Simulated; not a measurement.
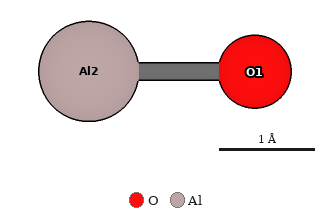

*The structure as given in the input (ball-and-stick view, seen on its broad side; atoms are numbered from 1 in the order of the input). Sticks mark near contacts.*

Run report: AlO, frequency calculation

AlO (oxoaluminum), multiplicity 2, SMILES [O]=[Al], computed with HF/STO-3G, UHF.

The geometry was optimised with HF/STO-3G. Figures and captions count atoms from 1; the log counts them from 0 in places.

Input
```yaml
crystal:
  periodic: [false, false, false]
  atoms:
    - symbol: O
      position_ang: [0.000000, -0.000000, -0.088601]
    - symbol: Al
      position_ang: [-0.000000, 0.000000, 1.658651]
basis:
  gaussian:
    orbitals: STO-3G
magnetization:
  spin_polarized: true
  initial_magnetization: 1
hamiltonian:
  xc: hf
phonons:
  temperatures: {t_min: 298.15, t_max: 298.15, t_step: 1}
```

Run as:
```bash
dft run run.yaml --threads 1 --pin off --max-ram 3480MiB --events-out events.jsonl --progress --plain --runs-dir runs
```

Output
```
Functional definition: HF
  name "HF"
  exchange = exact_x
  correlation = 0
178 factors; integrals over basis functions are off by at most 1.6e-5 eV
mean field evaluation 1: about -8502.0748 eV, gradient 2.7e1 eV
mean field evaluation 2: about -8502.0908 eV, gradient 2.7e1 eV
mean field evaluation 4: about -8509.7568 eV, gradient 6.5e0 eV
mean field evaluation 8: about -8510.7255 eV, gradient 1.3e-1 eV
mean field evaluation 16: about -8510.8128 eV, gradient 7.1e-1 eV
mean field evaluation 32: about -8510.7104 eV, gradient 1.4e-2 eV
mean field evaluation 64: about -8504.7006 eV, gradient 8.7e0 eV
mean field evaluation 96: about -8504.6374 eV, gradient 3.5e0 eV
mean field evaluation 128: about -8510.7256 eV, gradient 8.2e-5 eV
mean field -8511.76751491 eV, -312.8016866897 hartree, gradient 2.2e-5 eV, S^2 0.754979; 4 other end points of the search recorded, 0 dependent functions left out
the calculation of the forces begins
reference -8511.76751491 eV, -312.8016866897 hartree; 11, 10 occupied and 3, 4 virtual orbitals, 178 factors
these checks for a lower state are left out or cut short: stability, starts, cluster_reference, orbital_swaps, neighbouring_geometries, increment
178 factors; integrals over basis functions are off by at most 1.6e-5 eV
mean field -8511.76751491 eV, -312.8016866897 hartree, gradient 2.3e-6 eV, S^2 0.754979; 0 other end points of the search recorded, 0 dependent functions left out
the calculation of the forces begins
reference -8511.76751491 eV, -312.8016866897 hartree; 11, 10 occupied and 3, 4 virtual orbitals, 178 factors
these checks for a lower state are left out or cut short: stability, starts, cluster_reference, orbital_swaps, neighbouring_geometries, increment
178 factors; integrals over basis functions are off by at most 1.6e-5 eV
mean field -8511.76751491 eV, -312.8016866897 hartree, gradient 2.3e-6 eV, S^2 0.754979; 0 other end points of the search recorded, 0 dependent functions left out
the calculation of the forces begins
reference -8511.76751491 eV, -312.8016866897 hartree; 11, 10 occupied and 3, 4 virtual orbitals, 178 factors
these checks for a lower state are left out or cut short: stability, starts, cluster_reference, orbital_swaps, neighbouring_geometries, increment
178 factors; integrals over basis functions are off by at most 1.6e-5 eV
mean field -8511.76751491 eV, -312.8016866897 hartree, gradient 2.7e-6 eV, S^2 0.754979; 0 other end points of the search recorded, 0 dependent functions left out
the calculation of the forces begins
reference -8511.76751491 eV, -312.8016866897 hartree; 11, 10 occupied and 3, 4 virtual orbitals, 178 factors
these checks for a lower state are left out or cut short: stability, starts, cluster_reference, orbital_swaps, neighbouring_geometries, increment
178 factors; integrals over basis functions are off by at most 1.6e-5 eV
mean field evaluation 160: about -8511.7557 eV, gradient 4.3e-5 eV
mean field -8511.76751491 eV, -312.8016866897 hartree, gradient 2.7e-6 eV, S^2 0.754979; 0 other end points of the search recorded, 0 dependent functions left out
the calculation of the forces begins
reference -8511.76751491 eV, -312.8016866897 hartree; 11, 10 occupied and 3, 4 virtual orbitals, 178 factors
these checks for a lower state are left out or cut short: stability, starts, cluster_reference, orbital_swaps, neighbouring_geometries, increment
178 factors; integrals over basis functions are off by at most 1.6e-5 eV
mean field -8511.76742290 eV, -312.8016833086 hartree, gradient 2.2e-6 eV, S^2 0.754943; 0 other end points of the search recorded, 0 dependent functions left out
the calculation of the forces begins
reference -8511.76742290 eV, -312.8016833086 hartree; 11, 10 occupied and 3, 4 virtual orbitals, 178 factors
these checks for a lower state are left out or cut short: stability, starts, cluster_reference, orbital_swaps, neighbouring_geometries, increment
178 factors; integrals over basis functions are off by at most 1.6e-5 eV
mean field -8511.76742450 eV, -312.8016833671 hartree, gradient 2.3e-6 eV, S^2 0.755015; 0 other end points of the search recorded, 0 dependent functions left out
the calculation of the forces begins
reference -8511.76742450 eV, -312.8016833671 hartree; 11, 10 occupied and 3, 4 virtual orbitals, 178 factors
these checks for a lower state are left out or cut short: stability, starts, cluster_reference, orbital_swaps, neighbouring_geometries, increment
178 factors; integrals over basis functions are off by at most 1.6e-5 eV
mean field -8511.76751491 eV, -312.8016866897 hartree, gradient 2.3e-6 eV, S^2 0.754979; 0 other end points of the search recorded, 0 dependent functions left out
the calculation of the forces begins
reference -8511.76751491 eV, -312.8016866897 hartree; 11, 10 occupied and 3, 4 virtual orbitals, 178 factors
these checks for a lower state are left out or cut short: stability, starts, cluster_reference, orbital_swaps, neighbouring_geometries, increment
178 factors; integrals over basis functions are off by at most 1.6e-5 eV
mean field evaluation 192: about -8511.7557 eV, gradient 4.6e-5 eV
mean field -8511.76751491 eV, -312.8016866897 hartree, gradient 2.3e-6 eV, S^2 0.754979; 0 other end points of the search recorded, 0 dependent functions left out
the calculation of the forces begins
reference -8511.76751491 eV, -312.8016866897 hartree; 11, 10 occupied and 3, 4 virtual orbitals, 178 factors
these checks for a lower state are left out or cut short: stability, starts, cluster_reference, orbital_swaps, neighbouring_geometries, increment
178 factors; integrals over basis functions are off by at most 1.6e-5 eV
mean field -8511.76751491 eV, -312.8016866897 hartree, gradient 2.7e-6 eV, S^2 0.754979; 0 other end points of the search recorded, 0 dependent functions left out
the calculation of the forces begins
reference -8511.76751491 eV, -312.8016866897 hartree; 11, 10 occupied and 3, 4 virtual orbitals, 178 factors
these checks for a lower state are left out or cut short: stability, starts, cluster_reference, orbital_swaps, neighbouring_geometries, increment
178 factors; integrals over basis functions are off by at most 1.6e-5 eV
mean field -8511.76751491 eV, -312.8016866897 hartree, gradient 2.7e-6 eV, S^2 0.754979; 0 other end points of the search recorded, 0 dependent functions left out
the calculation of the forces begins
reference -8511.76751491 eV, -312.8016866897 hartree; 11, 10 occupied and 3, 4 virtual orbitals, 178 factors
these checks for a lower state are left out or cut short: stability, starts, cluster_reference, orbital_swaps, neighbouring_geometries, increment
178 factors; integrals over basis functions are off by at most 1.6e-5 eV
mean field -8511.76742450 eV, -312.8016833671 hartree, gradient 2.3e-6 eV, S^2 0.755015; 0 other end points of the search recorded, 0 dependent functions left out
the calculation of the forces begins
reference -8511.76742450 eV, -312.8016833671 hartree; 11, 10 occupied and 3, 4 virtual orbitals, 178 factors
these checks for a lower state are left out or cut short: stability, starts, cluster_reference, orbital_swaps, neighbouring_geometries, increment
178 factors; integrals over basis functions are off by at most 1.6e-5 eV
mean field evaluation 224: about -8511.7556 eV, gradient 7.2e-5 eV
mean field -8511.76742290 eV, -312.8016833086 hartree, gradient 2.2e-6 eV, S^2 0.754943; 0 other end points of the search recorded, 0 dependent functions left out
the calculation of the forces begins
reference -8511.76742290 eV, -312.8016833086 hartree; 11, 10 occupied and 3, 4 virtual orbitals, 178 factors
Total energy: -8511.76751491 eV, -312.8016866897 hartree
Atom 0 at     0.000000     0.000000    -0.088601 Å, force     0.000000    -0.000000    -0.000190 eV/Å
Atom 1 at     0.000000     0.000000     1.658651 Å, force    -0.000000    -0.000000     0.000190 eV/Å
Dipole moment:     0.000000     0.000000     0.350315 e Å
Vibrations: 888.96 cm⁻¹, zero-point energy 0.055109 eV
```

Results in brief

- outcome: converged
- total energy: −312.801687 hartree
- basis functions: 14
- largest force: 0.000 eV/Å
- ⟨S²⟩: 0.755
- zero-point energy: 0.002025 hartree
- dipole moment: 1.68 D
- wavenumbers, lowest and highest: 889 cm⁻¹
- hardware: 1 thread of Arm Neoverse V2, 24 GiB of memory available, shared host
- wall time: 0.74 s
- peak memory: 0.081 GiB
